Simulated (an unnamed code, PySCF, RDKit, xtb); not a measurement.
# C3H6Au+: a search for the lowest isomer

Task: start from the formula C3H6Au+ (charge +1), draw up candidate structures, narrow them down in stages, and characterise the one that lies lowest at 298.15 K.

Plan: many cheap relaxations first (GFN2-xTB), then density-functional screening, relaxation at PBE0-D3(BJ)/def2-SVP, vibrations and a final energy. The numbers are computed, not measured.

8 further runs of the same task are left out: 8 set aside as unsound or not needed.

## 1. Drawing up candidates

A program enumerates the bonding patterns with one Lewis structure each (two rings at most, one unusual centre or charged pair), with their diastereomers. O–O, O–halogen and N–halogen bonds and N–N–N chains are not drawn. That gives 5 candidates.

| label | SMILES | spin |
| --- | --- | --- |
| c049 | [CH2+][C@H](C)[Au] | singlet |
| c155 | C[C+](C)[Au] | singlet |
| c340 | C[CH+][CH2][Au] | singlet |
| c651 | [CH2+]C[CH2][Au] | singlet |
| c661 | CC[CH+][Au] | singlet |

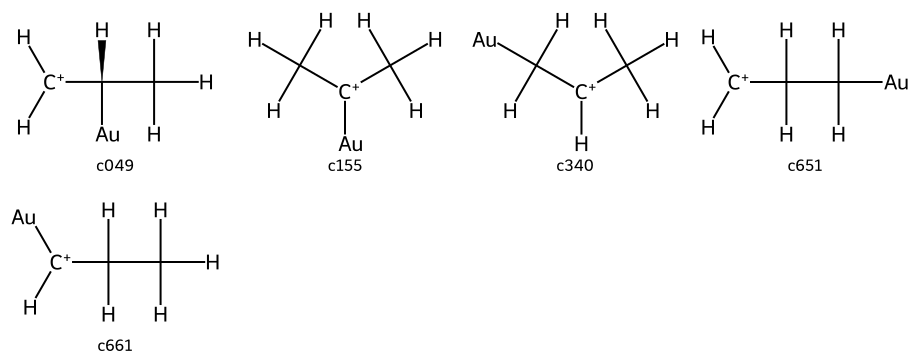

Structural formulas of the candidates.

Candidates are built by distance geometry, with a force field where one applies, in up to four conformers (letters a to d). 5 starts with atoms placed at random are added, to find patterns that the rules miss.

## 2. Search with GFN2-xTB

All 13 starts are relaxed the same way. One of them, c984 (atoms placed at random), in full:

start.xyz reads:

```xyz
10
c984
C     -0.466620    -1.020600     1.252150
C     -0.856020    -1.127950    -1.575870
C     -1.184680     0.555130    -1.102030
Au     1.297290    -0.000660     0.508840
H      1.446290     0.714340    -0.914970
H      0.373980     1.431540     1.402320
H      0.396610     0.594330    -0.697470
H      0.455670    -1.094850     1.424390
H     -0.964490     0.645060     0.087890
H      1.009140     1.399570    -0.257080
```

Launch:

```bash
$ xtb start.xyz --gfn 2 --opt --chrg 1
```

The program printed, shortened:

```text
* xtb version 6.7.1
[...]
          :  # basis functions                  28          :
[...]
          :  # electrons                        28          :
[...]
          :  Hamiltonian                  GFN2-xTB          :
[...]
          :  net charge                          1          :
          :  unpaired electrons                  0          :
[...]
   *** convergence criteria satisfied after 22 iterations ***
[...]
   *** GEOMETRY OPTIMIZATION CONVERGED AFTER 74 ITERATIONS ***
[...]
   *** convergence criteria satisfied after 3 iterations ***
[...]
         ::                     SUMMARY                     ::
         :::::::::::::::::::::::::::::::::::::::::::::::::::::
         :: total energy             -12.814419623013 Eh    ::
         :: gradient norm              0.000739095138 Eh/a0 ::
         :: HOMO-LUMO gap              4.693860540716 eV    ::
         ::.................................................::
         :: SCC energy               -13.019829221453 Eh    ::
         :: -> isotropic ES            0.109257947088 Eh    ::
         :: -> anisotropic ES         -0.010968400623 Eh    ::
         :: -> anisotropic XC          0.016287063315 Eh    ::
         :: -> dispersion             -0.004546117103 Eh    ::
         :: repulsion energy           0.205409598440 Eh    ::
         :: add. restraining           0.000000000000 Eh    ::
         :: total charge               1.000000000000 e     ::
         :::::::::::::::::::::::::::::::::::::::::::::::::::::
[...]
        14        2.0000           -0.5984303             -16.2841 (HOMO)
        15                         -0.4259341             -11.5903 (LUMO)
[...]
     #   Z          covCN         q      C6AA      α(0)
     1   6 C        3.756    -0.096    22.384     6.746
     2   6 C        2.834    -0.083    30.062     8.985
     3   6 C        2.779     0.039    27.115     8.529
     4  79 Au       2.583     0.405   262.262    31.023
     5   1 H        0.489     0.178     1.926     2.385
     6   1 H        0.925     0.127     1.559     1.953
     7   1 H        0.926     0.126     1.569     1.959
     8   1 H        0.925     0.127     1.560     1.953
     9   1 H        0.925     0.156     1.355     1.820
    10   1 H        1.328     0.022     2.684     2.558
[...]
     #   Z sym  total        # sym  WBO       # sym  WBO       # sym  WBO
 ---------------------------------------------------------------------------
     1   6 C    3.972 --     3 C    1.503     6 H    0.931     8 H    0.931
                             4 Au   0.422
     2   6 C    3.980 --     3 C    2.028     7 H    0.932     9 H    0.890
     3   6 C    3.936 --     2 C    2.028     1 C    1.503     4 Au   0.307
     4  79 Au   1.109 --     1 C    0.422     3 C    0.307    10 H    0.225
                             5 H    0.110
     5   1 H    0.965 --    10 H    0.752     4 Au   0.110
     6   1 H    0.984 --     1 C    0.931
     7   1 H    0.984 --     2 C    0.932
     8   1 H    0.984 --     1 C    0.931
     9   1 H    0.974 --     2 C    0.890
    10   1 H    0.999 --     5 H    0.752     4 Au   0.225
 ---------------------------------------------------------------------------
[...]
molecular dipole:
                 x           y           z       tot (Debye)
 q only:        1.508       0.955      -0.076
   full:        1.676       1.038      -0.130       5.023
molecular quadrupole (traceless):
[...]
          | TOTAL ENERGY              -12.814419623013 Eh   |
          | GRADIENT NORM               0.000739095138 Eh/α |
          | HOMO-LUMO GAP               4.693860540716 eV   |
           -------------------------------------------------
[...]
```

## 3. The minima found

12 of the 13 relaxations converged; 3 ended on a minimum already found. 9 distinct structures remain:

| label | start | SMILES after | spin | energy (kcal/mol) | note |
| --- | --- | --- | --- | --- | --- |
| c340b | drawn | [CH3][CH]1[CH2][Au]1 ‡ | singlet | 0.0 | bonds changed |
| c314 | random | [CH2]1[CH2]2[Au][CH2]12 ‡ | singlet | 16.2 |  |
| c155a | drawn | C[C+](C)[Au] | singlet | 18.8 |  |
| c897 | random | [Au][H][CH]1[CH2][CH2]1 ‡ | singlet | 24.5 |  |
| c661b | drawn | CC[CH+][Au] | singlet | 36.0 |  |
| c984 | random | [H][H][Au]1[CH2][C]1[CH2] ‡ | singlet | 38.5 |  |
| c651b | drawn | [CH2+]C[CH2][Au] | singlet | 44.4 |  |
| c987 | random | [CH][Au][CH2][CH3] ‡ | singlet | 128.6 |  |
| c719 | random | [CH2][AuH].[CH][CH2] ‡ | singlet | 134.2 | fell apart |

‡ marks the bonded skeleton alone, with all bonds drawn single: no Lewis structure was assigned that passes a check against the bond lengths.

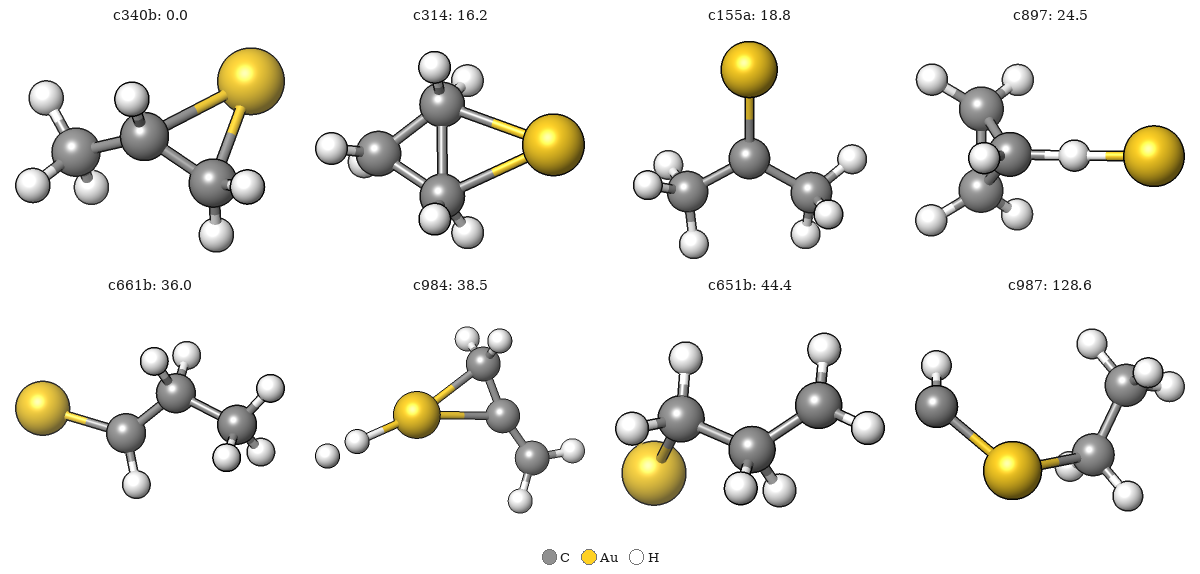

The 8 lowest minima that did not fall apart, with their GFN2-xTB energies in kcal/mol.

## 4. Single points on the low minima

A choice of the minima (the low ones first, few conformers of a pattern, up to a cap) and the lowest that fell apart get a single point at r2SCAN-D4/def2-SVP on the tight-binding geometry. The lowest singlets are also tried as triplets at the same geometry (label ending in t). The first, c340b:

input.yaml reads:

```yaml
basis:
  gaussian:
    orbitals: def2-SVP
crystal:
  periodic: [false, false, false]
  atoms:
    - {symbol: C, position_ang: [0.187154, -0.492182, 1.988986]}
    - {symbol: C, position_ang: [0.412393, -1.815603, 2.606551]}
    - {symbol: C, position_ang: [-0.141613, -3.009570, 2.124488]}
    - {symbol: Au, position_ang: [1.861924, -3.164410, 1.534547]}
    - {symbol: H, position_ang: [1.048177, 0.163541, 2.095253]}
    - {symbol: H, position_ang: [-0.106631, -0.555185, 0.944850]}
    - {symbol: H, position_ang: [-0.625016, -0.017578, 2.547882]}
    - {symbol: H, position_ang: [0.752257, -1.791724, 3.638252]}
    - {symbol: H, position_ang: [-0.338263, -3.822129, 2.811072]}
    - {symbol: H, position_ang: [-0.799411, -2.967770, 1.265198]}
total_charge: 1
hamiltonian:
  xc: {name: r2SCAN}
  dispersion: d4
scf:
  lower_state_search: off
```

Launch:

```bash
$ dft run input.yaml --threads 2 --pin off --max-ram 4350MiB --events-out events.jsonl --progress --plain --runs-dir runs
```

The program printed, shortened:

```text
Warning: RAYON_NUM_THREADS=2 ignored (pool sized by the plan → 2); use --threads N
Functional definition: r2SCAN
  name "r2SCAN"
[...]
1142 factors; their error is unknown
[...]
mean field -6891.76416285 eV, -253.2676615790 hartree, gradient 7.8e-6 eV, S^2 0.000000; 0 other end points of the search recorded, 0 dependent functions left out
reference -6891.76417606 eV, -253.2676620646 hartree; 21, 21 occupied and 83, 83 virtual orbitals, 1142 factors
Total energy: -6891.80544130 eV, -253.2691785342 hartree
Checks for a lower state left out: stability, starts, cluster_reference, orbital_swaps, neighbouring_geometries, increment
```

Wall time 1.6 s (2 threads of Intel Xeon at 2.70GHz, shared host).

Relative energies in kcal/mol, each column from its lowest structure that stays in one piece:

| label | SMILES | spin | GFN2-xTB | r2SCAN-D4/def2-SVP |
| --- | --- | --- | --- | --- |
| c340b | [CH3][CH]1[CH2][Au]1 ‡ | singlet | 0.0 | 0.0 |
| c155a | C[C+](C)[Au] | singlet | 18.8 | 14.4 |
| c314 | [CH2]1[CH2]2[Au][CH2]12 ‡ | singlet | 16.2 | 28.8 |
| c897 | [Au][H][CH]1[CH2][CH2]1 ‡ | singlet | 24.5 | 54.1 |
| c155at | C[C+](C)[Au] | triplet | – | 71.9 |
| c340bt | [CH3][CH]1[CH2][Au]1 ‡ | triplet | – | 75.0 |
| c314t | [CH2]1[CH2]2[Au][CH2]12 ‡ | triplet | – | 90.0 |
| c719 | [CH2][AuH].[CH][CH2] ‡ | singlet | 134.2 | 153.5 |

‡ marks the bonded skeleton alone, with all bonds drawn single: no Lewis structure was assigned that passes a check against the bond lengths.

## 5. Third filter: density-functional geometries

3 candidates are relaxed at PBE0-D3(BJ)/def2-SVP (chosen among the lowest in one piece). The first, c340b:

input.yaml reads:

```yaml
crystal:
  periodic: [false, false, false]
  atoms:
    - symbol: C
      position_ang: [0.187154, -0.492182, 1.988986]
    - symbol: C
      position_ang: [0.412393, -1.815603, 2.606551]
    - symbol: C
      position_ang: [-0.141613, -3.009570, 2.124488]
    - symbol: Au
      position_ang: [1.861924, -3.164410, 1.534547]
    - symbol: H
      position_ang: [1.048177, 0.163541, 2.095253]
    - symbol: H
      position_ang: [-0.106631, -0.555185, 0.944850]
    - symbol: H
      position_ang: [-0.625016, -0.017578, 2.547882]
    - symbol: H
      position_ang: [0.752257, -1.791724, 3.638252]
    - symbol: H
      position_ang: [-0.338263, -3.822129, 2.811072]
    - symbol: H
      position_ang: [-0.799411, -2.967770, 1.265198]
basis:
  gaussian:
    orbitals: def2-SVP
hamiltonian:
  xc: {name: PBE0}
  dispersion: d3bj
scf:
  lower_state_search: off
relax:
  f_tol: 0.003
total_charge: 1
```

Launch:

```bash
$ dft run input.yaml --threads 2 --pin off --max-ram 4350MiB --events-out events.jsonl --progress --plain --runs-dir runs
```

The program printed, shortened:

```text
Warning: RAYON_NUM_THREADS=2 ignored (pool sized by the plan → 2); use --threads N
[...]
Functional definition: PBE0
  name "PBE0"
[...]
1193 factors; integrals over basis functions are off by at most 3.8e-4 eV
[...]
mean field -6888.18411361 eV, -253.1360971964 hartree, gradient 2.4e-6 eV, S^2 0.000000; 0 other end points of the search recorded, 0 dependent functions left out
[...]
reference -6888.18414628 eV, -253.1360983970 hartree; 21, 21 occupied and 83, 83 virtual orbitals, 1193 factors
relax step   1: F+E_penalty+E_count = -6888.37536928 eV  Δ(F+E_penalty+E_count) = +0.000e0 eV  max|allowed force component| = 5.872e-1 eV/Å  Δτ_max = 0.0000 Å  (17 SCF iters, accepted)
[...]
relax step   7: F+E_penalty+E_count = -6888.42599604 eV  Δ(F+E_penalty+E_count) = -5.292e-5 eV  max|allowed force component| = 4.629e-3 eV/Å  Δτ_max = 0.0051 Å  (14 SCF iters, accepted)
[...]
Atom 1 at     0.374698    -1.810102     2.614815 Å, force    -0.000874    -0.001214     0.000063 eV/Å
Atom 2 at    -0.179591    -3.015251     2.138940 Å, force     0.000396     0.000031     0.000191 eV/Å
Atom 3 at     1.861641    -3.123543     1.547380 Å, force    -0.000252     0.000479    -0.000145 eV/Å
Atom 4 at     1.083889     0.151106     2.082408 Å, force     0.000432     0.000393    -0.000338 eV/Å
Atom 5 at    -0.126703    -0.535604     0.933706 Å, force     0.000149    -0.000581     0.000082 eV/Å
Atom 6 at    -0.604977     0.030115     2.559186 Å, force    -0.000185    -0.000122    -0.000004 eV/Å
Atom 7 at     0.759021    -1.810596     3.645244 Å, force    -0.000444    -0.000100     0.000064 eV/Å
Atom 8 at    -0.312941    -3.863006     2.822265 Å, force     0.000284    -0.000278    -0.000245 eV/Å
Atom 9 at    -0.793978    -3.014538     1.229556 Å, force    -0.000317    -0.000147     0.000401 eV/Å
Dipole moment:    -0.403138     0.321361     0.208970 e Å
Checks for a lower state left out: stability, starts, cluster_reference, orbital_swaps, neighbouring_geometries, increment
```

Wall time 19 s (2 threads of Intel Xeon at 2.70GHz, shared host).

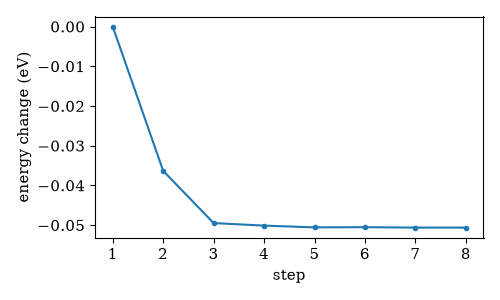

Energy along the run, all evaluated steps.

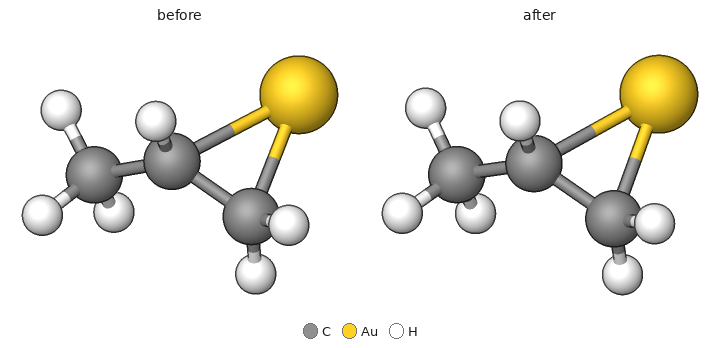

Before and after, at one scale.

After the run. Bond lengths: C1–C2 1.483 Å, C2–C3 1.409 Å, C2–Au4 2.253 Å, C3–Au4 2.128 Å, C1–H5 1.099 Å, C1–H6 1.098 Å, C1–H7 1.107 Å, C2–H8 1.100 Å, C3–H9 1.097 Å, C3–H10 1.097 Å. Some angles: C1–C2–C3 125.0°, C1–C2–Au4 113.8°, C3–C2–Au4 66.5°, C2–C3–Au4 76.1°, C2–Au4–C3 37.4°, C1–C2–H8 116.3°, C3–C2–H8 117.0°, Au4–C2–H8 102.3°, C2–C1–H5 112.1°, C2–C1–H6 113.5°.

## 6. The relaxed candidates

| label | spin | r2SCAN-D4/def2-SVP (kcal/mol) | PBE0-D3(BJ)/def2-SVP, relaxed (kcal/mol) | time | note |
| --- | --- | --- | --- | --- | --- |
| c340b | singlet | 0.0 | 0.0 | 19 s |  |
| c155a | singlet | 14.4 | 17.3 | 28 s |  |
| c314 | singlet | 28.8 | 17.5 | 31 s | rearranged to [CH2]1[CH2][Au][CH2]1 ‡ |

‡ marks the bonded skeleton alone, with all bonds drawn single: no Lewis structure was assigned that passes a check against the bond lengths.

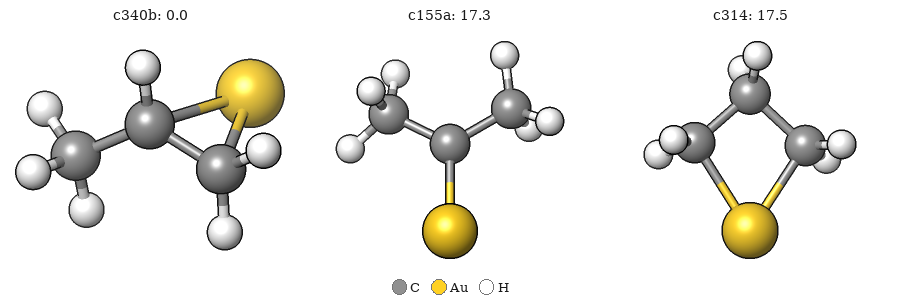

The relaxed structures, with energies at PBE0-D3(BJ)/def2-SVP in kcal/mol.

## 7. Vibrations and thermal terms

The lowest few in one piece go on as finalists. Harmonic vibrations at PBE0-D3(BJ)/def2-SVP test each finalist and give the zero-point energy and the thermal terms. The first, c340b:

input.yaml reads:

```yaml
basis:
  gaussian:
    orbitals: def2-SVP
crystal:
  periodic: [false, false, false]
  atoms:
    - {symbol: C, position_ang: [0.189911, -0.481189, 1.983579]}
    - {symbol: C, position_ang: [0.374698, -1.810102, 2.614815]}
    - {symbol: C, position_ang: [-0.179591, -3.015251, 2.138940]}
    - {symbol: Au, position_ang: [1.861641, -3.123543, 1.547380]}
    - {symbol: H, position_ang: [1.083889, 0.151106, 2.082408]}
    - {symbol: H, position_ang: [-0.126703, -0.535604, 0.933706]}
    - {symbol: H, position_ang: [-0.604977, 0.030115, 2.559186]}
    - {symbol: H, position_ang: [0.759021, -1.810596, 3.645244]}
    - {symbol: H, position_ang: [-0.312941, -3.863006, 2.822265]}
    - {symbol: H, position_ang: [-0.793978, -3.014538, 1.229556]}
total_charge: 1
hamiltonian:
  xc: {name: PBE0}
  dispersion: d3bj
scf:
  lower_state_search: off
phonons: {}
```

Launch:

```bash
$ dft run input.yaml --threads 2 --pin off --max-ram 4350MiB --events-out events.jsonl --progress --plain --runs-dir runs
```

The program printed, shortened:

```text
Warning: RAYON_NUM_THREADS=2 ignored (pool sized by the plan → 2); use --threads N
Functional definition: PBE0
  name "PBE0"
[...]
1194 factors; integrals over basis functions are off by at most 4.0e-4 eV
[...]
mean field -6888.23495158 eV, -253.1379654571 hartree, gradient 5.7e-6 eV, S^2 0.000000; 0 other end points of the search recorded, 0 dependent functions left out
[...]
reference -6888.23498450 eV, -253.1379666671 hartree; 21, 21 occupied and 83, 83 virtual orbitals, 1194 factors
[...]
1194 factors; integrals over basis functions are off by at most 4.0e-4 eV
mean field -6888.23478356 eV, -253.1379592827 hartree, gradient 1.1e-6 eV, S^2 0.000000; 0 other end points of the search recorded, 0 dependent functions left out
[...]
reference -6888.23481649 eV, -253.1379604928 hartree; 21, 21 occupied and 83, 83 virtual orbitals, 1194 factors
[...]
1194 factors; integrals over basis functions are off by at most 4.0e-4 eV
[...]
Atom 3 at     1.861641    -3.123543     1.547380 Å, force    -0.000261     0.000481    -0.000143 eV/Å
Atom 4 at     1.083889     0.151106     2.082408 Å, force     0.000426     0.000390    -0.000338 eV/Å
Atom 5 at    -0.126703    -0.535604     0.933706 Å, force     0.000150    -0.000578     0.000096 eV/Å
Atom 6 at    -0.604977     0.030115     2.559186 Å, force    -0.000190    -0.000121    -0.000002 eV/Å
Atom 7 at     0.759021    -1.810596     3.645244 Å, force    -0.000439    -0.000098     0.000074 eV/Å
Atom 8 at    -0.312941    -3.863006     2.822265 Å, force     0.000285    -0.000282    -0.000242 eV/Å
Atom 9 at    -0.793978    -3.014538     1.229556 Å, force    -0.000309    -0.000137     0.000407 eV/Å
Dipole moment:    -0.403139     0.321361     0.208970 e Å
Vibrations: 162.30 226.49 340.48 406.01 419.01 771.93 907.64 934.48 991.15 1040.11 1056.70 1198.11 1265.70 1369.01 1399.14 1428.07 1460.71 1555.26 3045.55 3134.29 3140.95 3164.05 3198.92 3248.35 cm⁻¹, zero-point energy 2.223310 eV
Checks for a lower state left out: stability, starts, cluster_reference, orbital_swaps, neighbouring_geometries, increment
```

Wall time 2.3 min (2 threads of Intel Xeon at 2.70GHz, shared host).

## 8. Zero-point energy and free-energy terms

At 298.15 K and 1 atm, ideal gas, rigid rotor and harmonic oscillator:

| label | SMILES | spin | point group | lowest mode (cm⁻¹) | zero-point (kcal/mol) | G − E (kcal/mol) |
| --- | --- | --- | --- | --- | --- | --- |
| c340b | [CH3][CH]1[CH2][Au]1 ‡ | singlet | C1 | 162 | 51.3 | 31.8 |
| c155a | C[C+](C)[Au] | singlet | C2 | 143 | 49.5 | 30.1 |
| c314 | [CH2]1[CH2][Au][CH2]1 ‡ | singlet | C2v | 95 | 51.5 | 33.0 |

Chiral structures get −RT ln 2 for their mirror image.

‡ marks the bonded skeleton alone, with all bonds drawn single: no Lewis structure was assigned that passes a check against the bond lengths.

## 9. Energies at the top level

Single points at CCSD(T)/def2-SVP + MP2/def2-TZVPP - MP2/def2-SVP on the refined geometries decide the order.

c340b, CCSD(T)/def2-SVP:

input.yaml, as its differences from that of step 7:

```diff
@@ -1,4 +1 @@
-basis:
-  gaussian:
-    orbitals: def2-SVP
 crystal:
@@ -16,8 +13,6 @@
     - {symbol: H, position_ang: [-0.793978, -3.014538, 1.229556]}
+basis:
+  gaussian: {orbitals: def2-SVP}
 total_charge: 1
-hamiltonian:
-  xc: {name: PBE0}
-  dispersion: d3bj
-scf:
-  lower_state_search: off
-phonons: {}
+magnetization: {spin_polarized: false, initial_magnetization: 0}
+correlation: {method: ccsd_t, frozen_orbitals: {Au: 0, C: 1, H: 0}}
```

Launch:

```bash
$ dft run input.yaml --threads 2 --pin off --max-ram 4350MiB --events-out events.jsonl --progress --plain --runs-dir runs
```

The program printed, shortened:

```text
Warning: RAYON_NUM_THREADS=2 ignored (pool sized by the plan → 2); use --threads N
Functional definition: HF
  name "HF"
[...]
1078 factors; integrals over basis functions are off by at most 1.3e-3 eV
[...]
mean field -6844.82938755 eV, -251.5428404006 hartree, gradient 1.7e-6 eV, S^2 0.000000; 0 other end points of the search recorded, 0 dependent functions left out
3 core orbitals not correlated: weight in the atoms' cores, before any rotation towards them, 1.000 or more for the frozen orbitals, at most 0.000 for the correlated occupied ones
reference -6844.82938755 eV, -251.5428404006 hartree; 18, 18 occupied and 83, 83 virtual orbitals, 1078 factors
second order -20.67360656 eV of doubles, -0.00000000 eV of singles
cycle   1  -20.18390098 eV  change    4.9e-1 eV  update   1.3e-1
[...]
cycle  12  -20.94975221 eV  change   -3.0e-5 eV  update   8.1e-6
perturbative correction -0.67258966 eV, -0.0247172139 hartree
Total energy: -6866.45172942 eV, -252.3374468079 hartree
```

Wall time 13 s (2 threads of Intel Xeon at 2.70GHz, shared host); peak memory 0.6 GiB.

## 10. c340b at MP2/def2-TZVPP

input.yaml, as its differences from that of step 9:

```diff
@@ -14,5 +14,7 @@
 basis:
-  gaussian: {orbitals: def2-SVP}
+  gaussian:
+    orbitals: def2-TZVPP
+correlation:
+  method: mp2
+  frozen_orbitals: {Au: 0, C: 1, H: 0}
 total_charge: 1
-magnetization: {spin_polarized: false, initial_magnetization: 0}
-correlation: {method: ccsd_t, frozen_orbitals: {Au: 0, C: 1, H: 0}}
```

Launch:

```bash
$ dft run input.yaml --threads 2 --pin off --max-ram 4350MiB --events-out events.jsonl --progress --plain --runs-dir runs
```

The program printed:

```text
Warning: RAYON_NUM_THREADS=2 ignored (pool sized by the plan → 2); use --threads N
Functional definition: HF
  name "HF"
  exchange = exact_x
  correlation = 0
1419 factors; integrals over basis functions are off by at most 9.4e-4 eV
mean field evaluation 1: about -6843.5407 eV, gradient 4.7e1 eV
mean field evaluation 2: about -6843.8519 eV, gradient 4.7e1 eV
mean field evaluation 4: about -6848.5218 eV, gradient 4.4e0 eV
mean field evaluation 8: about -6848.6035 eV, gradient 3.8e-1 eV
mean field evaluation 16: about -6848.6048 eV, gradient 3.2e-6 eV
mean field -6848.60481584 eV, -251.6815848310 hartree, gradient 3.2e-6 eV, S^2 0.000000; 0 other end points of the search recorded, 0 dependent functions left out
3 core orbitals not correlated: weight in the atoms' cores, before any rotation towards them, 1.000 or more for the frozen orbitals, at most 0.000 for the correlated occupied ones
reference -6848.60481584 eV, -251.6815848310 hartree; 18, 18 occupied and 212, 212 virtual orbitals, 1419 factors
second order -30.12211824 eV of doubles, -0.00000000 eV of singles
Total energy: -6878.72693408 eV, -252.7885522589 hartree
```

It took 6 s on 2 threads of Intel Xeon at 2.70GHz, shared host.

[end of part 1 of 2]
